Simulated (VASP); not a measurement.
## Single-point calculation, with input and output: SrO

System: SrO (I-4m2, 2 atoms in the cell).
Method: DFT, plane waves, PAW, settings varied from a PBE run (VASP 6.6.1).

The structure was built on a prototype by a generator. The geometry comes from this level: r2SCAN (a point of a series of strains).

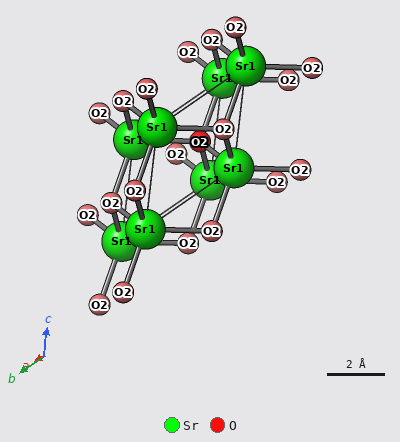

**Figure 1.** The input geometry (ball-and-stick view of the reduced cell, seen at an oblique angle; neighbours outside the cell are drawn fainter; atoms are numbered from 1 in the order of the input).

INCAR
```
SIGMA = 0.020000
EDIFF = 1.00e-07
GGA = PE
PREC = Accurate
IBRION = -1
ISIF = 2
ISMEAR = -1
NBANDS = 15
NELM = 120
NSW = 0
LASPH = .TRUE.
LCHARG = .FALSE.
LWAVE = .FALSE.
LREAL = .FALSE.
ENCUT = 500
```

KPOINTS
```
KPOINTS created by Atomic Simulation Environment
0
Gamma
8 8 8
0 0 0
```

POSCAR
```
Sr O
 1.0000000000000000
     0.0000000000000000    2.7922805169000000    2.8020534987999999
     2.7922805169000000    0.0000000000000000    2.8020534987999999
     2.7922805169000000    2.7922805169000000    0.0000000000000000
 Sr  O
   1   1
Cartesian
  0.0000000000000000  0.0000000000000000  0.0000000000000000
  1.3961402584499998  1.3961402584499998  1.4010267493999999
```

Launch command:
```bash
mpirun -np 1 vasp_std
```

OSZICAR
```
N       E                     dE             d eps       ncg     rms          rms(c)
DAV:   1     0.719065747424E+02    0.71907E+02   -0.79127E+03  1770   0.975E+02
DAV:   2    -0.109215688308E+02   -0.82828E+02   -0.75043E+02  2400   0.211E+02
DAV:   3    -0.147966358695E+02   -0.38751E+01   -0.38557E+01  2352   0.424E+01
DAV:   4    -0.148943800897E+02   -0.97744E-01   -0.97732E-01  2292   0.647E+00
DAV:   5    -0.148963144683E+02   -0.19344E-02   -0.19344E-02  2479   0.689E-01    0.176E+01
DAV:   6    -0.119668795621E+02    0.29294E+01   -0.10284E+01  1798   0.224E+01    0.189E+01
DAV:   7    -0.117806154344E+02    0.18626E+00   -0.58903E-01  1868   0.615E+00    0.952E+00
DAV:   8    -0.117512709836E+02    0.29344E-01   -0.15500E-01  2078   0.359E+00    0.153E+00
DAV:   9    -0.117591848413E+02   -0.79139E-02   -0.68640E-03  2360   0.631E-01    0.333E-01
DAV:  10    -0.117624827802E+02   -0.32979E-02   -0.27321E-03  1854   0.339E-01    0.593E-02
DAV:  11    -0.117626090299E+02   -0.12625E-03   -0.14401E-04  2204   0.759E-02    0.634E-02
DAV:  12    -0.117626713763E+02   -0.62346E-04   -0.75207E-05  1861   0.587E-02    0.931E-03
DAV:  13    -0.117626706743E+02    0.70204E-06   -0.14275E-06  2344   0.118E-02    0.600E-03
DAV:  14    -0.117626708424E+02   -0.16810E-06   -0.81281E-07  1903   0.661E-03    0.223E-03
DAV:  15    -0.117626709008E+02   -0.58397E-07   -0.46989E-08  1746   0.201E-03
   1 F= -.11762671E+02 E0= -.11762671E+02  d E =-.509242E-11
```

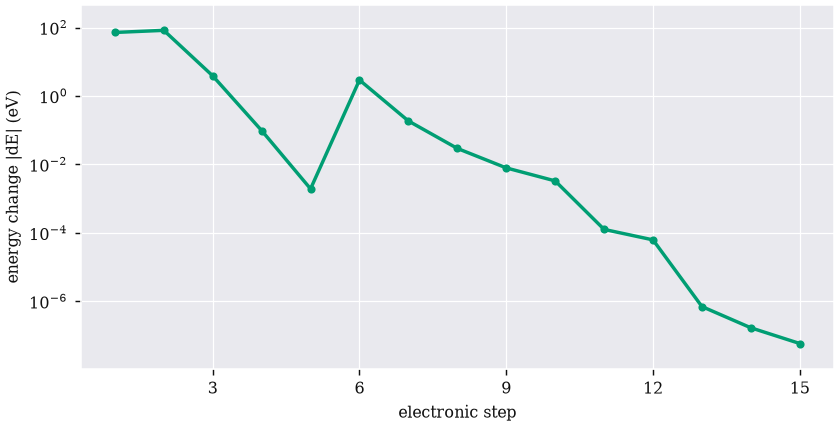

**Figure 2.** Convergence of the self-consistent field: energy change |dE| against the electronic step. It takes 15 electronic steps. The density is held fixed in the first few steps, and dE rises again when its update begins.

Parts of OUTCAR
```
k-points           NKPTS =     59   k-points in BZ     NKDIM =     59   number of bands    NBANDS=     15

   NELECT =      16.0000    total number of electrons

   dimension x,y,z NGX =    30 NGY =   30 NGZ =   30
   dimension x,y,z NGXF=    60 NGYF=   60 NGZF=   60

  energy-cutoff  :      500.00
  volume of cell :       43.69
      direct lattice vectors                 reciprocal lattice vectors
     0.000000000  2.792280517  2.802053499    -0.179065104  0.179065104  0.178440562
     2.792280517  0.000000000  2.802053499     0.179065104 -0.179065104  0.178440562
     2.792280517  2.792280517  0.000000000     0.179065104  0.179065104 -0.178440562

 k-points in reciprocal lattice and weights: KPOINTS created by Atomic Simulation Env
   0.00000000  0.00000000  0.00000000       0.002
   0.12500000  0.00000000  0.00000000       0.016
   0.25000000  0.00000000  0.00000000       0.016
   0.37500000  0.00000000  0.00000000       0.016
   0.50000000  0.00000000  0.00000000       0.008
   0.12500000  0.12500000  0.00000000       0.004
   0.25000000  0.12500000  0.00000000       0.016
   0.37500000  0.12500000  0.00000000       0.016
   0.50000000  0.12500000  0.00000000       0.016
  -0.37500000  0.12500000  0.00000000       0.016
  -0.25000000  0.12500000  0.00000000       0.016
  -0.12500000  0.12500000  0.00000000       0.008
   0.25000000  0.25000000  0.00000000       0.004
   0.37500000  0.25000000  0.00000000       0.016
   0.50000000  0.25000000  0.00000000       0.016
  -0.37500000  0.25000000  0.00000000       0.016
  -0.25000000  0.25000000  0.00000000       0.008
   0.37500000  0.37500000  0.00000000       0.004
   0.50000000  0.37500000  0.00000000       0.016
  -0.37500000  0.37500000  0.00000000       0.008
   0.50000000  0.50000000  0.00000000       0.002
   0.12500000  0.00000000  0.12500000       0.008
   0.25000000  0.00000000  0.12500000       0.031
   0.37500000  0.00000000  0.12500000       0.031
   0.50000000  0.00000000  0.12500000       0.031
  -0.37500000 -0.00000000  0.12500000       0.031
  -0.25000000  0.00000000  0.12500000       0.031
  -0.12500000 -0.00000000  0.12500000       0.016
   0.37500000  0.25000000  0.12500000       0.016
   0.50000000  0.25000000  0.12500000       0.031
  -0.37500000  0.25000000  0.12500000       0.031
  -0.25000000  0.25000000  0.12500000       0.031
  -0.12500000  0.25000000  0.12500000       0.016
   0.50000000  0.37500000  0.12500000       0.016
  -0.37500000  0.37500000  0.12500000       0.031
  -0.25000000  0.37500000  0.12500000       0.016
  -0.37500000  0.50000000  0.12500000       0.008
   0.25000000  0.00000000  0.25000000       0.008
   0.37500000 -0.00000000  0.25000000       0.031
   0.50000000  0.00000000  0.25000000       0.031
  -0.37500000 -0.00000000  0.25000000       0.031
  -0.25000000 -0.00000000  0.25000000       0.016
   0.37500000  0.12500000  0.25000000       0.016
   0.50000000  0.12500000  0.25000000       0.031
  -0.37500000  0.12500000  0.25000000       0.016
  -0.37500000  0.37500000  0.25000000       0.016
  -0.25000000  0.37500000  0.25000000       0.031
  -0.12500000  0.37500000  0.25000000       0.016
  -0.25000000  0.50000000  0.25000000       0.008
   0.37500000  0.00000000  0.37500000       0.008
   0.50000000 -0.00000000  0.37500000       0.031
  -0.37500000 -0.00000000  0.37500000       0.016
   0.50000000  0.12500000  0.37500000       0.016
  -0.37500000  0.12500000  0.37500000       0.031
  -0.25000000  0.12500000  0.37500000       0.016
  -0.12500000  0.50000000  0.37500000       0.008
   0.50000000  0.00000000  0.50000000       0.004
  -0.37500000  0.12500000  0.50000000       0.008
  -0.25000000  0.25000000  0.50000000       0.004

 E-fermi :   0.7290

 k-point     1 :       0.0000    0.0000    0.0000
  band No.  band energies     occupation
      1     -31.9526      2.00000
      2     -14.4971      2.00000
      3     -13.8432      2.00000
      4     -13.8432      2.00000
      5     -13.8424      2.00000
      6      -0.5676      2.00000
      7      -0.5655      2.00000
      8      -0.5655      2.00000
      9       2.7893      0.00000
     10       8.2865      0.00000
     11       8.3236      0.00000
     12       9.6044      0.00000
     13       9.6452      0.00000
     14       9.6452      0.00000
     15      15.3506      0.00000

 k-point     2 :       0.1250    0.0000    0.0000
  band No.  band energies     occupation
      1     -31.9440      2.00000
      2     -14.8534      2.00000
      3     -13.8558      2.00000
      4     -13.8556      2.00000
      5     -13.5202      2.00000
      6      -0.6668      2.00000
      7      -0.5148      2.00000
      8      -0.5130      2.00000
      9       3.3005      0.00000
     10       7.9808      0.00000
     11       8.0115      0.00000
     12       9.2927      0.00000
     13       9.9863      0.00000
     14      10.0115      0.00000
     15      13.8808      0.00000

 k-point     3 :       0.2500    0.0000    0.0000
  band No.  band energies     occupation
      1     -31.9230      2.00000
      2     -15.3374      2.00000
      3     -13.8865      2.00000
      4     -13.8859      2.00000
      5     -13.1238      2.00000
      6      -0.7113      2.00000
      7      -0.3978      2.00000
      8      -0.3946      2.00000
      9       4.3634      0.00000
     10       7.6984      0.00000
     11       7.7198      0.00000
     12       8.6071      0.00000
     13      10.3488      0.00000
     14      10.3618      0.00000
     15      12.4355      0.00000

 k-point     4 :       0.3750    0.0000    0.0000
  band No.  band energies     occupation
      1     -31.9018      2.00000
      2     -15.6787      2.00000
      3     -13.9170      2.00000
      4     -13.9156      2.00000
      5     -12.8807      2.00000
      6      -0.5583      2.00000
      7      -0.2945      2.00000
      8      -0.2897      2.00000
      9       5.2316      0.00000
     10       7.7457      0.00000
     11       7.7604      0.00000
     12       7.8379      0.00000
     13      10.2918      0.00000
     14      10.2953      0.00000
     15      12.1141      0.00000

 k-point     5 :       0.5000    0.0000    0.0000
  band No.  band energies     occupation
      1     -31.8930      2.00000
      2     -15.8002      2.00000
      3     -13.9295      2.00000
      4     -13.9277      2.00000
      5     -12.8026      2.00000
      6      -0.4425      2.00000
      7      -0.2562      2.00000
      8      -0.2507      2.00000
      9       5.5453      0.00000
     10       7.4034      0.00000
     11       7.8643      0.00000
     12       7.8762      0.00000
     13      10.1406      0.00000
     14      10.1519      0.00000
     15      12.5902      0.00000

 [... the levels of 53 k-points are left out ...]

 k-point    59 :      -0.2500    0.2500    0.5000
  band No.  band energies     occupation
      1     -31.8730      2.00000
      2     -15.9242      2.00000
      3     -14.1988      2.00000
      4     -14.0719      2.00000
      5     -12.3912      2.00000
      6      -0.4309      2.00000
      7      -0.3905      2.00000
      8       0.2704      2.00000
      9       4.8465      0.00000
     10       5.9439      0.00000
     11       8.8228      0.00000
     12       9.8108      0.00000
     13      11.1060      0.00000
     14      12.1027      0.00000
     15      12.5787      0.00000

  Total        0.3188592      0.3188592      0.3079784      0.0000000      0.0000000     -0.0000000
  in kB       11.6918983     11.6918983     11.2929208      0.0000000      0.0000000     -0.0000000
  external PRESSURE =      11.5589058 kB  Pullay stress =       0.0000000 kB

 POSITION                                       TOTAL-FORCE (eV/Angst)
 -----------------------------------------------------------------------------------
      0.00000      0.00000      0.00000         0.000000      0.000000      0.000000
      1.39614      1.39614      1.40103        -0.000000     -0.000000      0.000000
 -----------------------------------------------------------------------------------
    total drift:                               -0.000000     -0.000000     -0.000000

  FREE ENERGIE OF THE ION-ELECTRON SYSTEM (eV)
  ---------------------------------------------------
  free  energy   TOTEN  =       -11.7626709008 eV

  energy  without entropy=      -11.7626709008  energy(sigma->0) =      -11.76267090
```

Key numbers

| quantity | value |
| --- | --- |
| outcome | converged |
| space group (tolerance 0.01 Å) | I-4m2 (119) |
| electrons treated | 16 |
| free energy | −11.7627 eV |
| Fermi energy | 0.729 eV |
| band gap | 2.51 eV |
| pressure | 1.16 GPa |
| largest force (length of the vector) | under 0.001 eV/Å |

Remarks

Settings chosen away from the usual ones: ENCUT = 500.
